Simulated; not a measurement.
# CsSi2: a trial structure relaxed, part 4 of 4

Where does CsSi2 go from the start given, marcasite type (Pnnm, No. 58)?

DFT PBE, scalar-relativistic, plane waves, PAW. Earlier steps stand in the parts before.

### 5 Relaxing cell and atoms (candidate A)

input.yaml reads:

```yaml
crystal:
  lattice:
    - [-1.6103218451, 3.4489891215, 4.7905154572]
    - [1.6103218451, -3.4489891215, 4.7905154572]
    - [1.6103218451, 3.4489891215, -4.7905154572]
  atoms:
    - { symbol: Cs, position: [0.0, 0.0, 0.0] }
    - { symbol: Si, position: [0.6167565166, 0.6167565166, 0.0] }
    - { symbol: Si, position: [0.3832434834, 0.3832434834, 0.0] }
basis:
  ecutwfc: 420
kpoints:
  mp_grid: { grid: [16, 16, 16] }
hamiltonian:
  xc: pbe
scf:
  occupations: { method: gaussian, width: 0.1 }
output:
  forces: true
  stress: true
  eigenvalues: true
relax:
  adjacent_minimum: "off"
  f_tol: 0.01
  max_steps: 80
  cell: { stress_tol: 0.05 }
```

On the command line:

```console
$ dft run input.yaml --threads 1 --pin off --max-ram 2560MiB --backend cpu --events-out ev --progress --plain --runs-dir out
```

Standard output:

```text
Warning: RAYON_NUM_THREADS=1 ignored (pool sized by the plan → 1); use --threads N
Engine: dft, aarch64-unknown-linux-gnu
Pseudopotentials: kind: paw
Pseudopotential: Cs, paw, valence charge 9, recommended cutoff 420 eV (normal), Cs.paw
Pseudopotential: Si, paw, valence charge 4, recommended cutoff 420 eV (normal), Si.paw
Functional definition: PBE
  parameter kappa = 0.804
  parameter beta = 0.06672455060314922
  exchange = pbe_x(kappa = kappa, mu = beta*pi^2/3)
  correlation = pbe_c(beta = beta)
Crystal: 3 atoms, lattice volume = 106.426 Å³
Basis set: ecut = 420 eV, 2091 PW (Γ), exchange–correlation on 90×90×90 points (8 copies of the dense FFT grid, shifted against one another)
Bands: 13, of which v1, the nominal top of the filled ones, is band 9 counted from 1 (8 counted from 0)
Symmetry: 8 space group operations
Space group: Immm (ITA 71), of the structure as read, at distance tolerance 4.7e-5 Å
k-points: 621 of 4096
Non-local potential: Cs, projectors of the file, l = 0: 3, l = 1: 2, l = 2: 2, l = 3: 2
Non-local potential: Si, projectors of the file, l = 0: 2, l = 1: 2, l = 2: 2
PAW form: soft (Blöchl's): semilocal exchange-correlation on the pseudo side does not see the compensation charge
PAW one-centre angular grid: Cs, 194 points (default); XC on 64 Gauss nodes
PAW one-centre angular grid: Si, 110 points (default); XC on 64 Gauss nodes
Initial density: superposition of atomic densities (neutral atoms: chi_scale 0, normalization atom), corrected by the library's trained network
Initial wavefunctions: pseudopotential atomic-orbital guess
Functional: x = pbe(κ = 0.804, μ = 0.2195149727645171), c = pbe(β = 0.06672455060314922)
SCF iter   1: F=—  HF=-6940.107722 eV  |F-HF|=—  |Δ(HF+E_count)|=         —  Δρ=4.20e-3  dr2=3.50e-2  ethr=1.77e-3  ⟨swp⟩=7.5  Hψ=56225  notcnv=0
preconditioner: auto → none  [metal: Δε(μ)=0.005 eV  Ē_g=8.468 eV  σ=0.100 eV  W_gap=0.03  n_scr=8 (ndim 8)  ℏωp=13.9 eV  f_vac=0.000  D(μ)=3.50/eV (n_scr^D=24)  sad-step TF]
SCF iter   2: F=—  HF=-6940.102527 eV  |F-HF|=—  |Δ(HF+E_count)|=   5.19e-3  Δρ=2.51e-3  dr2=1.40e-2  ethr=2.06e-4  ⟨swp⟩=1.0  Hψ=13060  notcnv=0
SCF iter   3: F=—  HF=-6940.099778 eV  |F-HF|=—  |Δ(HF+E_count)|=   2.75e-3  Δρ=4.40e-4  dr2=3.58e-4  ethr=8.26e-5  ⟨swp⟩=2.2  Hψ=11036  notcnv=0
SCF iter   4: F=—  HF=-6940.099732 eV  |F-HF|=—  |Δ(HF+E_count)|=   4.53e-5  Δρ=1.76e-4  dr2=5.03e-5  ethr=2.10e-6  ⟨swp⟩=2.3  Hψ=12729  notcnv=0
SCF iter   5: F=—  HF=-6940.099716 eV  |F-HF|=—  |Δ(HF+E_count)|=   1.58e-5  Δρ=7.55e-5  dr2=2.03e-5  ethr=2.96e-7  ⟨swp⟩=2.9  Hψ=13091  notcnv=0
SCF iter   6: F=—  HF=-6940.099712 eV  |F-HF|=—  |Δ(HF+E_count)|=   4.81e-6  Δρ=2.05e-5  dr2=1.00e-6  ethr=1.20e-7  ⟨swp⟩=2.0  Hψ=9677  notcnv=0
SCF iter   7: F=-6940.099711 eV  HF=-6940.099711 eV  |F-HF|=2.04e-8  |Δ(HF+E_count)|=   1.77e-7  Δρ=4.13e-6  dr2=4.34e-8  ethr=5.88e-10  ⟨swp⟩=5.6  Hψ=44032  notcnv=0
the search or the solves at the SCF's close seem to have found levels that the self-consistency loop had missed (the run counts 1). By its estimate they hold under 1e-12 electrons; where the run keeps them, the occupations were computed again with them
SCF 1 converged in 7 iterations: F = -6940.099711 eV  dr2 = 4.34e-8
relax step   1: F+E_penalty+E_count = -6940.09971144 eV  Δ(F+E_penalty+E_count) = +0.000e0 eV  max|allowed force component| = 1.092e-1 eV/Å  Δτ_max = 0.0000 Å  P = -0.105 GPa  Ω = 106.426 Å³  (7 SCF iters, dr2 threshold 1.00e-7 eV, accepted)
Crystal: 3 atoms, lattice volume = 106.658 Å³
Basis set: ecut = 420 eV, 2113 PW (Γ), exchange–correlation on 90×90×90 points (8 copies of the dense FFT grid, shifted against one another)
Initial density: handed on by an earlier stage of this run
Initial wavefunctions: those handed on with the density
iter 1 solved again at ethr=7.83e-6 eV; its pass at ethr=3.10e-3 eV (dr2=1.33e-3 eV) is discarded
SCF iter   1: F=—  HF=-6940.107657 eV  |F-HF|=—  |Δ(HF+E_count)|=         —  Δρ=8.77e-4  dr2=1.37e-3  ethr=7.83e-6  ⟨swp⟩=1.7  Hψ=61155  notcnv=0
preconditioner: auto → none  [metal: Δε(μ)=0.002 eV  Ē_g=8.446 eV  σ=0.100 eV  W_gap=0.01  n_scr=8 (ndim 8)  ℏωp=13.9 eV  f_vac=0.000  D(μ)=3.35/eV (n_scr^D=24)]
SCF iter   2: F=—  HF=-6940.107292 eV  |F-HF|=—  |Δ(HF+E_count)|=   3.65e-4  Δρ=2.76e-4  dr2=1.21e-4  ethr=7.83e-6  ⟨swp⟩=2.2  Hψ=10427  notcnv=0
SCF iter   3: F=—  HF=-6940.107253 eV  |F-HF|=—  |Δ(HF+E_count)|=   3.83e-5  Δρ=8.96e-5  dr2=2.36e-5  ethr=7.14e-7  ⟨swp⟩=2.5  Hψ=11657  notcnv=0
SCF iter   4: F=—  HF=-6940.107249 eV  |F-HF|=—  |Δ(HF+E_count)|=   4.39e-6  Δρ=3.44e-5  dr2=1.22e-6  ethr=1.39e-7  ⟨swp⟩=2.0  Hψ=10010  notcnv=0
iter 5 did not close the SCF: its close was put off for the readings that it lacked (scf_convergence_deferred on its scf_iter line)
SCF iter   5: F=-6940.107249 eV  HF=-6940.107249 eV  |F-HF|=1.80e-8  |Δ(HF+E_count)|=   3.11e-7  Δρ=5.30e-6  dr2=2.10e-8  ethr=7.16e-9  ⟨swp⟩=2.4  Hψ=12318  notcnv=0
SCF iter   6: F=-6940.107249 eV  HF=-6940.107249 eV  |F-HF|=4.41e-10  |Δ(HF+E_count)|=   1.85e-8  Δρ=7.61e-7  dr2=4.29e-10  ethr=1.24e-10  ⟨swp⟩=2.1  Hψ=28066  notcnv=0
SCF 2 converged in 6 iterations: F = -6940.107249 eV  dr2 = 4.29e-10
relax step   2: F+E_penalty+E_count = -6940.10724938 eV  Δ(F+E_penalty+E_count) = -7.538e-3 eV  max|allowed force component| = 1.088e-1 eV/Å  Δτ_max = 0.0013 Å  P = -0.036 GPa  Ω = 106.658 Å³  energy of the carried Pulay correction = -1.088e-5 eV  (6 SCF iters, dr2 threshold 3.00e-7 eV, accepted)
Crystal: 3 atoms, lattice volume = 108.547 Å³
Basis set: ecut = 420 eV, 2121 PW (Γ), exchange–correlation on 90×90×90 points (8 copies of the dense FFT grid, shifted against one another)
iter 1 solved again at ethr=1.02e-4 eV; its pass at ethr=3.10e-3 eV (dr2=1.73e-2 eV) is discarded
SCF iter   1: F=—  HF=-6940.110783 eV  |F-HF|=—  |Δ(HF+E_count)|=         —  Δρ=2.86e-3  dr2=1.74e-2  ethr=1.02e-4  ⟨swp⟩=1.5  Hψ=62218  notcnv=0
preconditioner: auto → Kerker (q_TF=auto, 2.003 Å⁻¹)  [metal: Δε(μ)=0.003 eV  Ē_g=8.449 eV  σ=0.100 eV  W_gap=0.02  n_scr=12 (ndim 8)  ℏωp=13.8 eV  f_vac=0.000  D(μ)=2.89/eV (n_scr^D=20)]
SCF iter   2: F=—  HF=-6940.106989 eV  |F-HF|=—  |Δ(HF+E_count)|=   3.79e-3  Δρ=1.45e-3  dr2=4.98e-3  ethr=1.02e-4  ⟨swp⟩=1.0  Hψ=8073  notcnv=0
SCF iter   3: F=—  HF=-6940.105607 eV  |F-HF|=—  |Δ(HF+E_count)|=   1.38e-3  Δρ=2.52e-4  dr2=2.02e-4  ethr=2.93e-5  ⟨swp⟩=2.0  Hψ=9888  notcnv=0
SCF iter   4: F=—  HF=-6940.105571 eV  |F-HF|=—  |Δ(HF+E_count)|=   3.59e-5  Δρ=6.21e-5  dr2=8.43e-6  ethr=1.19e-6  ⟨swp⟩=2.4  Hψ=11826  notcnv=0
SCF iter   5: F=—  HF=-6940.105572 eV  |F-HF|=—  |Δ(HF+E_count)|=   1.29e-6  Δρ=2.16e-5  dr2=1.21e-6  ethr=4.96e-8  ⟨swp⟩=2.7  Hψ=13298  notcnv=0
SCF iter   6: F=-6940.105573 eV  HF=-6940.105573 eV  |F-HF|=1.28e-8  |Δ(HF+E_count)|=   3.27e-7  Δρ=4.46e-6  dr2=4.88e-8  ethr=1.76e-9  ⟨swp⟩=6.2  Hψ=43508  notcnv=0
SCF 3 converged in 6 iterations: F = -6940.105573 eV  dr2 = 4.88e-8
relax step   3: F+E_penalty+E_count = -6940.10557276 eV  Δ(F+E_penalty+E_count) = +1.677e-3 eV  max|allowed force component| = 3.972e-1 eV/Å  Δτ_max = 0.0241 Å  P = +0.665 GPa  Ω = 108.547 Å³  energy of the carried Pulay correction = -9.830e-5 eV  (6 SCF iters, dr2 threshold 3.00e-7 eV, rejected (line search))
[... 11 lines left out ...]
relax step   4: F+E_penalty+E_count = -6940.11076066 eV  Δ(F+E_penalty+E_count) = -3.511e-3 eV  max|allowed force component| = 2.673e-2 eV/Å  Δτ_max = 0.0068 Å  P = +0.072 GPa  Ω = 107.646 Å³  energy of the carried Pulay correction = -5.680e-5 eV  (7 SCF iters, accepted)
[... 11 lines left out ...]
relax step   5: F+E_penalty+E_count = -6940.11284350 eV  Δ(F+E_penalty+E_count) = -2.083e-3 eV  max|allowed force component| = 3.074e-2 eV/Å  Δτ_max = 0.0085 Å  P = +0.142 GPa  Ω = 109.357 Å³  energy of the carried Pulay correction = -1.353e-4 eV  (6 SCF iters, dr2 threshold 2.06e-7 eV, accepted)
[... 11 lines left out ...]
relax step   6: F+E_penalty+E_count = -6940.11365206 eV  Δ(F+E_penalty+E_count) = -8.086e-4 eV  max|allowed force component| = 4.115e-3 eV/Å  Δτ_max = 0.0071 Å  P = +0.019 GPa  Ω = 111.524 Å³  energy of the carried Pulay correction = -2.331e-4 eV  (6 SCF iters, dr2 threshold 1.42e-7 eV, accepted)
[... 13 lines left out ...]
relax step   7: F+E_penalty+E_count = -6940.11366214 eV  Δ(F+E_penalty+E_count) = -1.007e-5 eV  max|allowed force component| = 3.093e-3 eV/Å  Δτ_max = 0.0024 Å  P = +0.004 GPa  Ω = 112.051 Å³  energy of the carried Pulay correction = -2.566e-4 eV  (8 SCF iters, accepted)
Initial wavefunctions: pseudopotential atomic-orbital guess (no wavefunctions were taken with the density)
iter 1 solved again at ethr=9.66e-7 eV; its pass at ethr=3.10e-3 eV (dr2=1.64e-4 eV) is discarded
SCF iter   1: F=—  HF=-6940.114126 eV  |F-HF|=—  |Δ(HF+E_count)|=         —  Δρ=2.77e-5  dr2=8.12e-8  ethr=9.66e-7  ⟨swp⟩=3.2  Hψ=77764  notcnv=0
eigensolver tolerance schedule: the retry pair's looser diagonalisation over-reported the residual by 2020.15 of it (diagonalisation noise at 1.70 of the residual, at the tolerance the schedule requests for it); recorded, not acted on — ethr = c·dr2/N_el stays at c = 1.0e-1
preconditioner: auto → Kerker (q_TF=auto, 1.992 Å⁻¹)  [metal: Δε(μ)=0.002 eV  Ē_g=8.377 eV  σ=0.100 eV  W_gap=0.01  n_scr=12 (ndim 8)  ℏωp=13.6 eV  f_vac=0.000  D(μ)=2.77/eV (n_scr^D=16)]
SCF iter   2: F=—  HF=-6940.114121 eV  |F-HF|=—  |Δ(HF+E_count)|=   4.65e-6  Δρ=1.48e-5  dr2=2.30e-8  ethr=4.78e-10  ⟨swp⟩=2.3  Hψ=13832  notcnv=0
SCF iter   3: F=—  HF=-6940.114122 eV  |F-HF|=—  |Δ(HF+E_count)|=   8.87e-7  Δρ=4.88e-7  dr2=1.30e-10  ethr=1.35e-10  ⟨swp⟩=2.0  Hψ=12825  notcnv=0
SCF iter   4: F=-6940.114122 eV  HF=-6940.114122 eV  |F-HF|=1.82e-11  |Δ(HF+E_count)|=  3.21e-10  Δρ=1.62e-7  dr2=2.01e-11  ethr=1.00e-12  ⟨swp⟩=7.6  Hψ=46466  notcnv=0
SCF 8 converged in 4 iterations: F = -6940.114122 eV  dr2 = 2.01e-11
relax step   8: F+E_penalty+E_count = -6940.11412231 eV  Δ(F+E_penalty+E_count) = -4.602e-4 eV  max|allowed force component| = 2.954e-3 eV/Å  Δτ_max = 0.0000 Å  P = +0.011 GPa  Ω = 112.051 Å³  stress off target by 1.77e-2 GPa  SCF on the basis re-selected at this cell (its energy is not comparable with the rows above)  (4 SCF iters)
basis re-selected at this cell: Δ(F+E_penalty+E_count) = -4.602e-4 eV, ΔP = +0.007 GPa vs the last step (what re-selecting the basis moved, of the pressure what is left beyond the Pulay correction that the steps carried, after the strain that the cell walked since its last selection, with what the two solves' SCF thresholds leave and, on support functions, any second-order correction that the steps lacked; it is no measure of the basis error at this ecutwfc). This SCF's stress stands 1.77e-2 GPa from its target on what of the cell is left free (relax.cell.stress_tol is 5.00e-2 GPa) and its largest allowed force component is 2.95e-3 eV/Å (relax.f_tol is 1.00e-2 eV/Å): within both
SCF converged after 4 iterations
Free energy (F): -6940.114122 eV
Harris-Foulkes:  -6940.114122 eV  (|F-HF|=1.82e-11)
Internal energy: -6940.100286 eV  (E = F + TS)
E sigma→0 (E₀):  -6940.107204 eV
Entropy (-TS):   -0.013836 eV (-4.612 meV/atom)
Fermi energy:    3.867492 eV
--- Per-component energies (eV) ---
  E_band       = -61.279331
  E_kinetic    = 216.496417
  E_local      = -353.367303  (includes V_loc(G=0)·N_el)
  E_nonlocal   = 82.665630
  E_hartree    = 116.416121
  E_xc         = -281.588424
  E_vxc        = -215.539518  (∫ρ·V_xc dr)
  E_paw        = -6090.944072  (= ΣΔE_a)
  E_vpaw       = -24.366821  (= ΣTr[D̂ρ^β])
  E_aug_tail   = 0.000014  (compensation charges beyond the density's cutoff)
  E_ewald      = -629.778669
  E_smearing   = -0.013836  (= −TS)
  E_closure    = 0.000000  (closes the sum)
  Σ components = -6940.114122   (vs F -6940.114122, Δ=0.00e0)
--- Forces (eV/Å), atoms counted from 1 ---
  atom   1  Cs     0.00000000     0.00000000     0.00000000
  atom   2  Si     0.00000000     0.00000000     0.00295352
  atom   3  Si     0.00000000    -0.00000000    -0.00295352
  max |Σ_I F_I| component: 0.00e0 eV/Å
--- Stress (GPa, compression-positive) ---
        0.008125       0.000000       0.000000
        0.000000       0.006716      -0.000000
        0.000000      -0.000000       0.017708
  P = ⅓ Tr σ = 0.0108 GPa (0.108 kbar)
--- Band table (eV; the first three rows and the last of 621) ---
  k-point 0: bands = ["-18.3714", "-5.1746", "-5.1711", "-4.8576", "-3.6801", "-0.8338", "1.9941", "3.3123", "3.7242", "6.7619", "6.8439", "8.3101", "8.6445"]
  k-point 1: bands = ["-18.3552", "-5.1948", "-5.1590", "-4.7772", "-3.8211", "-0.8027", "2.0295", "3.2914", "3.7974", "6.3387", "7.1035", "8.4765", "8.6071"]
  k-point 2: bands = ["-18.3087", "-5.2116", "-5.1140", "-4.6167", "-4.1767", "-0.7094", "2.1295", "3.2548", "4.0106", "5.4777", "7.7959", "7.8046", "8.5833"]
  k-point 620: bands = ["-18.3692", "-5.3211", "-5.2107", "-4.7197", "-3.6829", "-1.2020", "2.6709", "3.0215", "6.0195", "6.6580", "6.7479", "8.0864", "8.5333"]
--- Relaxed structure (7 steps of the walk, 6 accepted, 1 SCFs on fresh bases) ---
  F+E_penalty+E_count = -6940.11412231 eV   max|allowed force component| = 2.954e-3 eV/Å   (the final SCF, on the basis selected at the relaxed cell)
  cell:  # Å, volume = 112.0513 Å³
    - [-1.6977917812000085, 3.429074279874245, 4.811665977053721]
    - [1.6977917812000085, -3.429074279874245, 4.811665977053721]
    - [1.6977917812000085, 3.429074279874245, -4.811665977053721]
  atoms:
    - { symbol: Cs, position: [1.5088176935893628e-20, 1.5088176935893628e-20, 0.0] }
    - { symbol: Si, position: [0.6143047329511662, 0.6143047329511662, 0.0] }
    - { symbol: Si, position: [0.38569526704883367, 0.38569526704883367, 0.0] }
```

Run time: 8.1 min. Hardware: 1 thread of Arm Neoverse V1, shared host; peak memory 1.2 GiB.

Relaxation path:

```
step  energy from step 1 (eV/cell)  largest force component (eV/Å)  pressure (GPa)  volume (Å³)
   1                        0.0000                          0.1092           -0.10       106.43
   2                       -0.0075                          0.1088           -0.04       106.66
   3                       -0.0059                          0.3972            0.67       108.55
   4                       -0.0111                          0.0267            0.07       107.65
   5                       -0.0131                          0.0307            0.14       109.36
   6                       -0.0139                          0.0041            0.02       111.52
   7                       -0.0140                          0.0031            0.00       112.05
   8                       -0.0144                          0.0030            0.01       112.05
```

Step 1 is the start. Step 8 repeats the geometry before it on a plane-wave basis chosen anew for that cell, so its energy need not be comparable with the rows above. Step 3 was tried and not accepted.

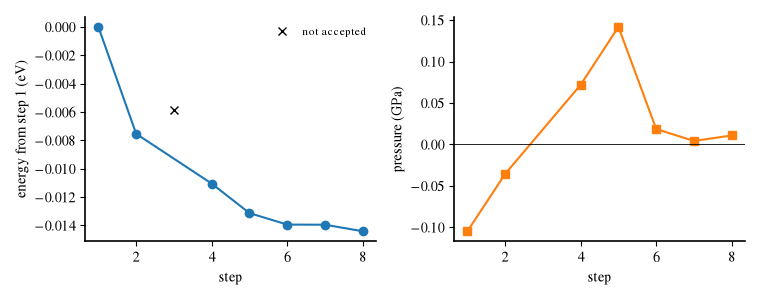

Energy and pressure along the relaxation.

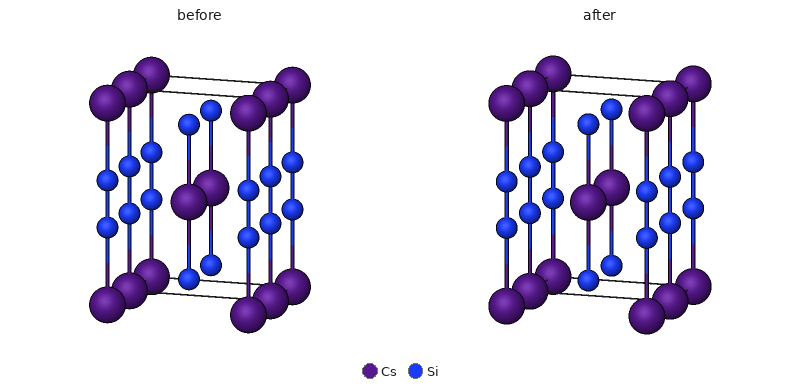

The structure before (left) and after (right) the relaxation, drawn at the same scale.

Lengths and angles in the start's conventional setting:

|  | before | after | change |
| --- | --- | --- | --- |
| a (Å) | 3.221 | 3.396 | +5.4 % |
| b (Å) | 6.898 | 6.858 | -0.6 % |
| c (Å) | 9.581 | 9.623 | +0.4 % |
| volume (Å³/atom) | 35.48 | 37.35 | +5.3 % |
| shortest distance (Å) | 2.237 | 2.200 | -1.7 % |
| space group (0.01 Å) | Immm | Immm | same |

Forces and stress were held to the start's 8 operations: a distortion of lower symmetry was not tested.

### 6 What came out

What follows sums up all 4 parts. Changes of volume or cell count from the first structure of part 1.

Formation energies count from the elements, computed with the same settings in runs not shown here.

Rows marked E are candidates relaxed earlier by the same steps.

| candidate | start | space group at the end | atoms | volume (Å³/atom) | energy above the lowest (meV/atom) | gap on the mesh (eV) | formation energy (eV/atom) |
| --- | --- | --- | --- | --- | --- | --- | --- |
| A | marcasite type (Pnnm, No. 58) | Immm | 3 | 37.35 | 0.0 | 0.00 | +0.758 |
| E1 | fluorite type (Fm-3m, No. 225) | Fm-3m | 3 | 35.49 | 921.6 | 0.00 | +1.680 |

In words: The lowest is A, in Immm; E1 follows 922 meV/atom higher. Other structures, not tried here, may lie lower. Candidate A ended in another space group than at the start: Pnnm to Immm. The lowest formation energy here, +0.76 eV/atom, is positive, so the elements lie lower than the structures tried; another structure of the compound can lie lower.
